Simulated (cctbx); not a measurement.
# Bonding in the diffraction of Mn₃ZnN

Mn₃ZnN in the cubic space group Pm3̄m; a = 3.794 Å. Static structure factors of the conventional cell, from a PBE density from GPAW (a 550 eV cutoff and 6 × 6 × 6 k-points), are set against those of free spherical atoms at the same places. The geometry is the one relaxed with PBE. The run is spin-polarised and started ferromagnetic. The right panel gives the relative changes of the structure factors for X-rays and for electrons, without the weakest reflections.

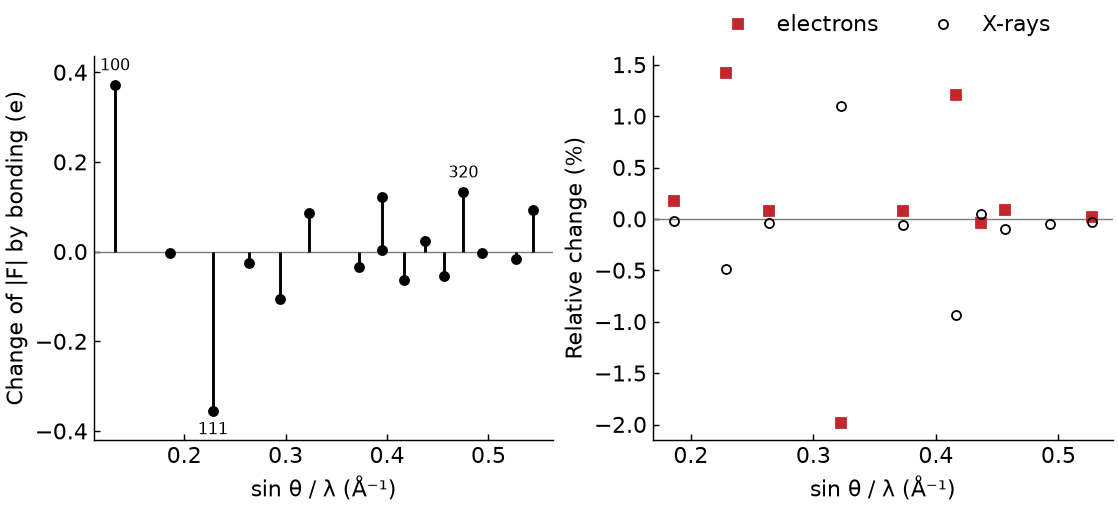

The largest change is on 100, which superposed free atoms leave at 0.29 e and the crystal lifts to 0.66 e. Past 0.37 Å⁻¹ no reflection shown changes by more than 0.14 e. The outer electrons, which bonding moves, are spread out in space, so they scatter to low angles; the compact cores rule the rest. Electrons feel the nuclei and the electrons together, and at low angles the two nearly cancel, so the same change of density weighs more: for electrons the structure factor of 211 changes by −2.0 %, for X-rays by 1.1 %.

| reflection | d (Å) | free atoms (e) | crystal (e) | change (e) |
| --- | --- | --- | --- | --- |
| 100 | 3.794 | 0.29 | 0.66 | 0.372 |
| 110 | 2.683 | 10.06 | 10.06 | −0.002 |
| 111 | 2.190 | 72.97 | 72.61 | −0.355 |
| 200 | 1.897 | 76.04 | 76.01 | −0.026 |
| 210 | 1.697 | 1.60 | 1.50 | −0.105 |
| 211 | 1.549 | 7.74 | 7.82 | 0.086 |
| 220 | 1.341 | 61.89 | 61.86 | −0.034 |
| 221 | 1.265 | 1.92 | 1.92 | 0.003 |

The structure is taken as given: this run doesn't tell whether it is the form that the compound takes at room conditions.

Unless a measurement is named, the values are calculated.

Wall times in the study that this comes from, which may hold more runs than are used here (Mn3ZnN), on shared hosts:

| program | run | level | atoms | k-mesh | cutoff | hardware | wall time |
| --- | --- | --- | --- | --- | --- | --- | --- |
| GPAW | SCF and density | PBE, spin-polarised | 5 | 6×6×6 | 550 eV | 4 MPI ranks of Intel Xeon at 2.60GHz (Ice Lake) | 28 s |
| cctbx | structure factors | – | – | – | – | 1 thread of Intel Xeon at 2.60GHz (Ice Lake) | 0.25 s |

Each time is that of one step. Some steps read the files of earlier runs, which need not all be listed here.
